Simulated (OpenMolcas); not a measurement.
# BH2 (boron dihydride): levels of theory compared

Wanted: a comparison of 4 runs (UHF/6-31G**, U-r2SCAN/6-31G**, USVWN5/6-31G**, ROCCSD(T)/6-31G**) of BH2 (boron dihydride). 

Program for the calculation: OpenMolcas 26.06.

**1. Starting point**

The species is BH2 (3 atoms), meant as a doublet with charge 0. SMILES: `[BH2]`. The B1–H3 distance was set to 2.898 Å, away from the relaxed value. At this shape a bond of the SMILES string is far longer than usual.

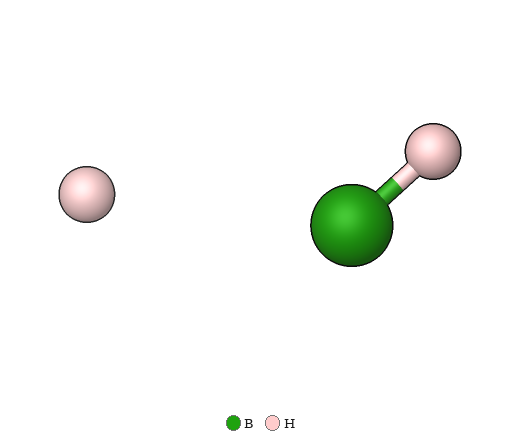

Viewed from a chosen angle; boron green, hydrogen pink.

**2. A single-point energy at UHF/6-31G(d,p) (spherical functions) (run 1)**

mol.inp reads:

```
* BH2 Hartree-Fock

&GATEWAY
 BasLib = $CurrDir
 Coord
 3
 bohr
 B      2.78058081     1.53650797     1.71221281
 H      2.81304631     3.71262208     1.96229917
 H     -1.02585672    -1.54785577    -0.73629399
 Basis = 6-31Gss
 Group = NoSym

&SEWARD

&SCF
 UHF
 Spin = 2
 Thresholds = 1e-10 1e-07 1e-07 1e-05
 PrOrbitals = 1 1
```

The basis set 6-31G** is read from a file made from the Basis Set Exchange's data (not shown).

The run is started by

```console
export MOLCAS_MEM=1860
pymolcas mol.inp > mol.log
```

The program printed:

```text
--- Start Module: gateway ---
[...]
--- Stop Module: gateway /rc=_RC_ALL_IS_WELL_ ---
--- Start Module: seward ---
[...]
      Basis functions           24
--- Stop Module: seward /rc=_RC_ALL_IS_WELL_ ---
--- Start Module: scf ---
[...]
       Convergence after  22 Iterations
[...]
::    Total SCF energy                                -25.6249269686
[...]
      Total spin, S                                     0.7201873845
[...]
      Total electronic charge=    7.000000
      Total            charge=   -0.000000
[...]
      Dipole Moment (debye):
      Origin of the operator (angstrom)=    1.3169    0.7759    0.8160
                   X=  1.3353E-01               Y=  1.1542E+00               Z=  1.9741E-01           Total=  1.1785E+00
      Quadrupole Moment (debye*angstrom):
[...]
--- Stop Module: scf /rc=_RC_ALL_IS_WELL_ ---
[...]
```

It took 2 s on 1 thread of Arm Neoverse V1, shared host; peak memory 0.37 GiB.

**3. The energy at U-r2SCAN/6-31G(d,p) (spherical functions) (run 2)**

mol.input reads:

```
&GATEWAY
  BasLib = $CurrDir
  Coord
  3
  bohr
  B      2.78058081     1.53650797     1.71221281
  H      2.81304631     3.71262208     1.96229917
  H     -1.02585672    -1.54785577    -0.73629399
  Basis = 6-31Gss
  Group = NoSym

&SEWARD
  GridInput
  Grid=UltraFine
  End of Grid

&SCF
  UHF
  Spin = 2
  KSDFT = 2
  1.0 MGGA_X_R2SCAN
  1.0 MGGA_C_R2SCAN
  Thresholds = 1e-10 1e-07 1e-07 1e-05
  PrOrbitals = 1 1
```

The basis set 6-31G** is read from a file made from the Basis Set Exchange's data (not shown).

The run is started by

```console
export MOLCAS_MEM=1860
pymolcas mol.input > mol.log
```

The program printed:

```text
--- Start Module: gateway ---
[...]
--- Stop Module: gateway /rc=_RC_ALL_IS_WELL_ ---
--- Start Module: seward ---
[...]
      Basis functions           24
--- Stop Module: seward /rc=_RC_ALL_IS_WELL_ ---
--- Start Module: scf ---
[...]
       Convergence after  20 Iterations
[...]
::    Total KS-DFT energy                             -25.7613534731
[...]
      Total spin, S                                     0.6790152780
[...]
      Total electronic charge=    7.000000
      Total            charge=   -0.000000
[...]
      Dipole Moment (debye):
      Origin of the operator (angstrom)=    1.3169    0.7759    0.8160
                   X=  4.6233E-01               Y=  1.4148E+00               Z=  4.0829E-01           Total=  1.5434E+00
      Quadrupole Moment (debye*angstrom):
[...]
--- Stop Module: scf /rc=_RC_ALL_IS_WELL_ ---
[...]
```

Run time: 9.6 s. Hardware: 1 thread of Arm Neoverse V1, shared host; peak memory 0.37 GiB.

Run 3 isn't shown in full; the table further down has it.

**4. A single-point energy at ROCCSD(T)/6-31G(d,p) (spherical functions) (run 4)**

mol.input reads:

```
&gateway
  baslib=$CurrDir
  coord
  3
  bohr
  B      2.78058081     1.53650797     1.71221281
  H      2.81304631     3.71262208     1.96229917
  H     -1.02585672    -1.54785577    -0.73629399
  basis=6-31Gss
  group=NoSym

&seward

&scf
  uhf
  spin=2
  thresholds=1e-10 1e-07 1e-07 1e-05
  prorbitals=1 1

&rasscf
  fileorb=$Project.UnaOrb
  spin=2
  nactel=1 0 0
  inactive=3
  ras2=1
  outorbitals=Canonical
  orblisting=Nothing

&motra
  jobiph
  frozen=1

&ccsdt
  cct
  triples=3
  iterations=80
  accuracy=1e-08
  extrapolation=5 4
```

The basis set 6-31G** is read from a file made from the Basis Set Exchange's data (not shown).

The run is started by

```console
export MOLCAS_MEM=1860
pymolcas mol.input > mol.log
```

The program printed:

```text
--- Start Module: gateway ---
[...]
--- Stop Module: gateway /rc=_RC_ALL_IS_WELL_ ---
[...]
      Basis functions           24
[...]
       Convergence after  22 Iterations
[...]
::    Total SCF energy                                -25.6249269686
[...]
      Total spin, S                                     0.7201873845
[...]
      Number of active orbitals                  1
[...]
      Spin quantum number                      0.5
[...]
      Active orbitals                            1
[...]
      Number of CSFs                             1
[...]
      Number of root(s) required                 1
[...]
      Convergence after 11 iterations
[...]
      printout of CI-coefficients larger than  0.05 for root  1
      energy=     -25.614338
      conf/sym  1     Coeff  Weight
             1  u   1.00000 1.00000
      Natural orbitals and occupation numbers for root  1
      sym 1:   1.000000
      ************************************************************************************************************************
      *                                                    Final results                                                     *
[...]
::    RASSCF root number  1 Total energy:    -25.61433816
[...]
      Total electronic charge=    7.000000
      Total            charge=   -0.000000
[...]
      Dipole Moment (debye):
      Origin of the operator (angstrom)=    1.3169    0.7759    0.8160
                   X=  6.8354E-02               Y=  1.7010E+00               Z=  2.1941E-01           Total=  1.7164E+00
      Quadrupole Moment (debye*angstrom):
[...]
--- Start Module: motra ---
[...]
--- Start Module: ccsdt ---
[...]
      Convergence after                    38  Iterations
      Total energy (diff) :     -25.70062970      -0.00000001
[...]
 METHOD                       : CCSD+T(CCSD)+<T3(1)WT1>+<T3(1)UT2> = CCSD(T)
[...]
       CCSD     =       -25.7006296983015
[...]
```

Wall time 3.3 s (1 thread of Arm Neoverse V1, shared host); peak memory 0.37 GiB.

**5. Overview of the runs**

```csv
run,level,integration grid,frozen core orbitals,energy (Eh),dipole moment (D),HOMO energy (eV),LUMO energy (eV),wall time
1,UHF/6-31G** (spherical functions),–,–,-25.624927,1.18,-9.82,2.32,2 s
2,U-r2SCAN/6-31G** (spherical functions),UltraFine,–,-25.761353,1.54,-5.86,-2.82,9.6 s
3,USVWN5/6-31G** (spherical functions),UltraFine,–,-25.444469,1.82,-5.25,-3.49,5.1 s
4,ROCCSD(T)/6-31G** (spherical functions),–,1,-25.702084,–,–,–,3.3 s
```

**6. Outcome**

| quantity | value |
| --- | --- |
| run 4: total energy | -25.70208 Eh |
| run 4: (T) correction | -1.45 mEh |

What this shows: Over runs 1, 2, 3 the dipole moment (its size) runs from 1.18 D (UHF/6-31G**) to 1.82 D (USVWN5/6-31G**). Totals of different functionals can't be ranked against each other. Spin contamination of the reference: run 1 ⟨S²⟩ = 1.24, run 2 ⟨S²⟩ = 1.14, run 3 ⟨S²⟩ = 0.88. All runs together took 20 s, the longest 9.6 s.
